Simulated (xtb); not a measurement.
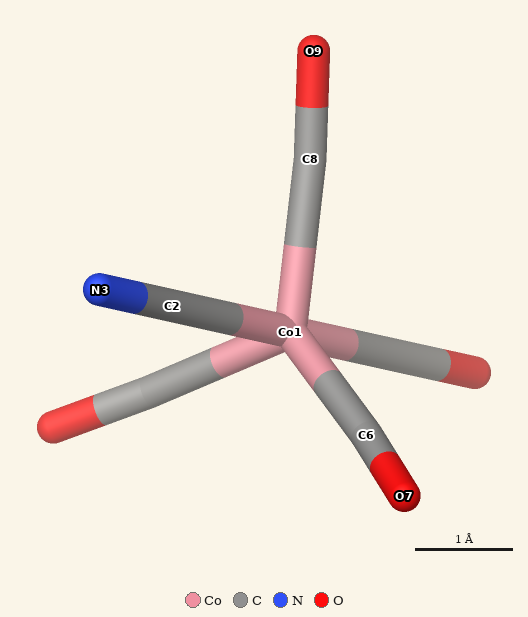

The structure (stick view, seen at a tilt; atoms are numbered from 1 in the order of the input). Sticks mark near contacts. Bond lengths as drawn: C–Co 1.77 to 1.87 Å, C–N 1.14 Å and C–O 1.14 Å.

## Run report: C₅CoNO₄, frequency calculation (part 1 of 2)

The run: frequency calculation of C₅CoNO₄ (Co(CN)(CO)4). Method and program: GFN2-xTB (xtb 6.7.1).

The geometry was optimised with GFN2-xTB.

**Input (input.xyz)**
```
11

Co    -0.00034     0.00133    -0.22733
C      0.00138    -0.00981     1.63872
N      0.00280    -0.01673     2.78287
C     -0.00249     0.01334    -1.99393
O     -0.00375     0.02197    -3.13012
C      1.79398     0.01104     0.01138
O      2.89493     0.01585     0.29154
C     -0.90776     1.54716     0.02426
O     -1.46411     2.49474     0.31269
C     -0.88601    -1.56020     0.00585
O     -1.42864    -2.51870     0.28409
```

**File xcontrol**
```
$hess
   sccacc=1
$end
```

Launch command:
```bash
xtb input.xyz --gfn 2 --uhf 0 --hess -I xcontrol > xtb.out
```

**What the program printed**
```
* xtb version 6.7.1
   ID    Z sym.   atoms
    1   27 Co     1
    2    6 C      2, 4, 6, 8, 10
    3    7 N      3
    4    8 O      5, 7, 9, 11

           -------------------------------------------------
          |                Calculation Setup                |
           -------------------------------------------------

          program call               : xtb input.xyz --gfn 2 --uhf 0 --hess -I xcontrol
          coordinate file            : input.xyz
          omp threads                :                     1

           -------------------------------------------------
          |                 G F N 2 - x T B                 |
           -------------------------------------------------

      * Hamiltonian:
        H0-scaling (s, p, d)           1.850000    2.230000    2.230000
        zeta-weighting                 0.500000
      * Dispersion:
        s8                             2.700000
        a1                             0.520000
        a2                             5.000000
        s9                             5.000000
      * Repulsion:
        kExp                           1.500000    1.000000
        rExp                           1.000000
      * Coulomb:
        alpha                          2.000000
        third order                    shell-resolved
        anisotropic                    true
        a3                             3.000000
        a5                             4.000000
        cn-shift                       1.200000
        cn-exp                         4.000000
        max-rad                        5.000000

          ...................................................
          :                      SETUP                      :
          :.................................................:
          :  # basis functions                  50          :
          :  # atomic orbitals                  49          :
          :  # shells                           23          :
          :  # electrons                        58          :
          :  max. iterations                   250          :
          :  Hamiltonian                  GFN2-xTB          :
          :  restarted?                      false          :
          :  GBSA solvation                  false          :
          :  PC potential                    false          :
          :  electronic temp.          300.0000000     K    :
          :  accuracy                    1.0000000          :
          :  -> integral cutoff          0.2500000E+02      :
          :  -> integral neglect         0.1000000E-07      :
          :  -> SCF convergence          0.1000000E-05 Eh   :
          :  -> wf. convergence          0.1000000E-03 e    :
          :  Broyden damping             0.4000000          :
          :  net charge                          0          :
          :  unpaired electrons                  0          :
          ...................................................

 iter      E             dE          RMSdq      gap      omega  full diag
   1    -33.5189627 -0.335190E+02  0.112E+01    4.60       0.0  T
   2    -33.5603867 -0.414240E-01  0.721E+00    2.49       1.0  T
   3    -33.7191962 -0.158809E+00  0.494E+00    3.45       1.0  T
   4    -33.8090647 -0.898685E-01  0.163E+00    3.07       1.0  T
   5    -33.8297353 -0.206706E-01  0.443E-01    3.05       1.0  T
   6    -33.8307210 -0.985685E-03  0.163E-01    3.14       1.0  T
   7    -33.8307539 -0.328665E-04  0.939E-02    3.14       1.0  T
   8    -33.8307739 -0.200637E-04  0.497E-02    3.12       1.0  T
   9    -33.8307868 -0.128676E-04  0.151E-02    3.13       2.0  T
  10    -33.8307861  0.663298E-06  0.118E-02    3.14       2.6  T
  11    -33.8307872 -0.103890E-05  0.322E-03    3.13       9.4  T
  12    -33.8307872 -0.839336E-07  0.971E-04    3.13      31.1  T
  13    -33.8307872 -0.196568E-08  0.298E-04    3.13     101.2  T

   *** convergence criteria satisfied after 13 iterations ***

         #    Occupation            Energy/Eh            Energy/eV
      -------------------------------------------------------------
         1        2.0000           -0.8174838             -22.2449
       ...           ...                  ...                  ...
        23        2.0000           -0.4914889             -13.3741
        24        2.0000           -0.4914808             -13.3739
        25        2.0000           -0.4374839             -11.9045
        26        2.0000           -0.4374744             -11.9043
        27        2.0000           -0.4321470             -11.7593
        28        2.0000           -0.4206120             -11.4454
        29        2.0000           -0.4205866             -11.4447 (HOMO)
        30                         -0.3054199              -8.3109 (LUMO)
        31                         -0.3010134              -8.1910
        32                         -0.3009414              -8.1890
        33                         -0.2994389              -8.1481
        34                         -0.2987628              -8.1297
       ...                                ...                  ...
        49                          1.3122612              35.7084
      -------------------------------------------------------------
                  HL-Gap            0.1151666 Eh            3.1338 eV
             Fermi-level           -0.3630033 Eh           -9.8778 eV

 SCC (total)                   0 d,  0 h,  0 min,  0.013 sec
 SCC setup                      ...        0 min,  0.000 sec (  0.757%)
 Dispersion                     ...        0 min,  0.000 sec (  0.561%)
 classical contributions        ...        0 min,  0.000 sec (  0.127%)
 integral evaluation            ...        0 min,  0.002 sec ( 15.303%)
 iterations                     ...        0 min,  0.007 sec ( 51.916%)
 molecular gradient             ...        0 min,  0.004 sec ( 30.517%)
 printout                       ...        0 min,  0.000 sec (  0.751%)

         :::::::::::::::::::::::::::::::::::::::::::::::::::::
         ::                     SUMMARY                     ::
         :::::::::::::::::::::::::::::::::::::::::::::::::::::
         :: total energy             -33.405074000000 Eh    ::
         :: gradient norm              0.000167255011 Eh/a0 ::
         :: HOMO-LUMO gap              3.133843047078 eV    ::
         ::.................................................::
         :: SCC energy               -33.830739486153 Eh    ::
         :: -> isotropic ES            0.031923255408 Eh    ::
         :: -> anisotropic ES         -0.000424308072 Eh    ::
         :: -> anisotropic XC          0.019939441264 Eh    ::
         :: -> dispersion             -0.010994351008 Eh    ::
         :: repulsion energy           0.425665486154 Eh    ::
         :: add. restraining           0.000000000000 Eh    ::
         :: total charge              -0.000000000000 e     ::
         :::::::::::::::::::::::::::::::::::::::::::::::::::::

           -------------------------------------------------
          |                Numerical Hessian                |
           -------------------------------------------------
step length          :   0.00500
SCC accuracy         :   1.00000
Hessian scale factor :   1.00000
frozen atoms in %    :   0.00000    0
RMS gradient         :   0.00016
estimated CPU  time      0.01 min

writing file <hessian>.

 projected vibrational frequencies (cm⁻¹)
eigval :       -0.00    -0.00    -0.00     0.00     0.00     0.00
eigval :       38.76    38.84    59.63    59.72    73.19    79.46
eigval :       79.49   256.61   294.07   294.22   316.63   316.83
eigval :      406.43   429.33   453.88   454.01   460.81   482.21
eigval :      482.32   550.06   550.31   602.98  2094.64  2094.66
eigval :     2095.91  2147.54  2325.10
           -------------------------------------------------
          |                Property Printout                |
           -------------------------------------------------

    * Orbital Energies and Occupations

         #    Occupation            Energy/Eh            Energy/eV
      -------------------------------------------------------------
         1        2.0000           -0.8174842             -22.2449
       ...           ...                  ...                  ...
        17        2.0000           -0.6313175             -17.1790
        18        2.0000           -0.5898682             -16.0511
        19        2.0000           -0.5390233             -14.6676
        20        2.0000           -0.5390095             -14.6672
        21        2.0000           -0.5349413             -14.5565
        22        2.0000           -0.5096236             -13.8676
        23        2.0000           -0.4914895             -13.3741
        24        2.0000           -0.4914813             -13.3739
        25        2.0000           -0.4374852             -11.9046
        26        2.0000           -0.4374757             -11.9043
        27        2.0000           -0.4321483             -11.7594
        28        2.0000           -0.4206130             -11.4455
        29        2.0000           -0.4205875             -11.4448 (HOMO)
        30                         -0.3054191              -8.3109 (LUMO)
        31                         -0.3010130              -8.1910
        32                         -0.3009410              -8.1890
        33                         -0.2994383              -8.1481
        34                         -0.2987629              -8.1298
        35                         -0.2987224              -8.1287
        36                         -0.2863386              -7.7917
        37                         -0.2862852              -7.7902
        38                         -0.2397431              -6.5237
        39                         -0.2010523              -5.4709
        40                         -0.2009988              -5.4695
       ...                                ...                  ...
        49                          1.3122602              35.7084
      -------------------------------------------------------------
                  HL-Gap            0.1151684 Eh            3.1339 eV
             Fermi-level           -0.3630033 Eh           -9.8778 eV

     #   Z          covCN         q      C6AA      α(0)
     1  27 Co       4.386    -0.555   151.904    25.251
     2   6 C        1.819     0.116    28.304     8.596
     3   7 N        0.911    -0.211    25.597     7.317
     4   6 C        1.737     0.257    25.364     8.148
     5   8 O        0.856    -0.102    16.552     5.455
     6   6 C        1.746     0.260    25.278     8.132
     7   8 O        0.856    -0.095    16.443     5.437
     8   6 C        1.746     0.260    25.277     8.132
     9   8 O        0.856    -0.095    16.443     5.437
    10   6 C        1.746     0.260    25.277     8.132
    11   8 O        0.856    -0.095    16.442     5.436

 Mol. C6AA /au·bohr⁶  :       3435.452322
 Mol. C8AA /au·bohr⁸  :     119844.159491
 Mol. α(0) /au        :         95.472501

Wiberg/Mayer (AO) data.
largest (>0.10) Wiberg bond orders for each atom
```

The xtb run behind this (11 atoms in its input) needed 0.69 s of wall time on one thread of Intel Xeon at 2.7 GHz. The host was shared with other jobs, which can slow a run.
